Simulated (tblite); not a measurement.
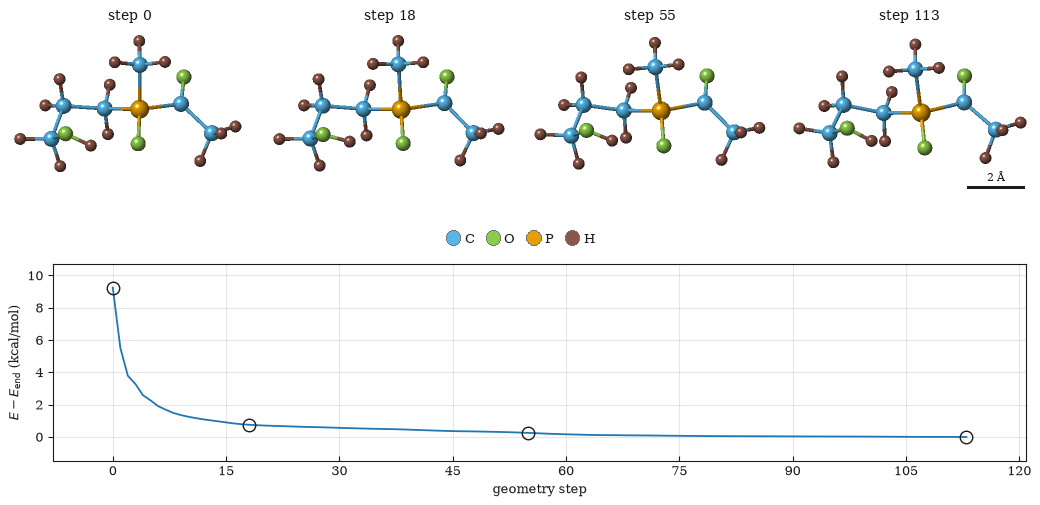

Frames of a relaxation of C$_{6}$H$_{13}$O$_{3}$P, marked on the history of the run. Style: ball-and-stick. Shown at a tilt.

Computed with GFN2-xTB geometry optimisation, gas phase (tblite 0.8.0). 

> Describe the path.

After 113 geometry steps the energy has fallen by 9.25 kcal/mol. An H atom moves most after the best rigid fit: 0.42 Å. By element the largest moves are H 0.42 Å, O 0.32 Å, C 0.24 Å, P 0.14 Å. Near-neighbour distances that change, for instance: C–P 1.776 → 1.879 Å, C–P 1.776 → 1.848 Å, C–P 1.773 → 1.831 Å, O–P 1.516 → 1.477 Å. Among the angles between lasting bonds that change: C–P–O 116.5° → 112.7°, C–C–P 117.2° → 113.4°, H–C–H 107.3° → 110.9°. From step 0 to 18: an O atom moves most (0.18 Å), energy −8.49 kcal/mol. From step 18 to 55: an H atom moves most (0.24 Å), energy −0.50 kcal/mol. From step 55 to 113: an H atom moves most (0.23 Å), energy −0.25 kcal/mol.

| step | E − E(0), kcal/mol |
| --- | --- |
| 0 | 0.00 |
| 1 | -3.73 |
| 2 | -5.46 |
| 3 | -5.97 |
| 4 | -6.66 |
| 5 | -6.98 |
| 6 | -7.34 |
| 7 | -7.56 |
| 8 | -7.76 |
| 9 | -7.89 |
| 10 | -8.00 |
| 15 | -8.35 |
| 21 | -8.56 |
| 26 | -8.63 |
| 32 | -8.71 |
| 37 | -8.76 |
| 43 | -8.86 |
| 48 | -8.91 |
| 53 | -8.96 |
| 59 | -9.07 |
| 64 | -9.13 |
| 70 | -9.15 |
| 75 | -9.18 |
| 80 | -9.20 |
| 86 | -9.21 |
| 91 | -9.21 |
| 97 | -9.22 |
| 102 | -9.23 |
| 108 | -9.24 |
| 113 | -9.25 |

The GFN2-xTB geometry optimisation behind this (23 atoms in its input) took 0.87 s on one thread of Arm Neoverse V2, with a peak memory of 0.18 GiB. The host was shared with other jobs.
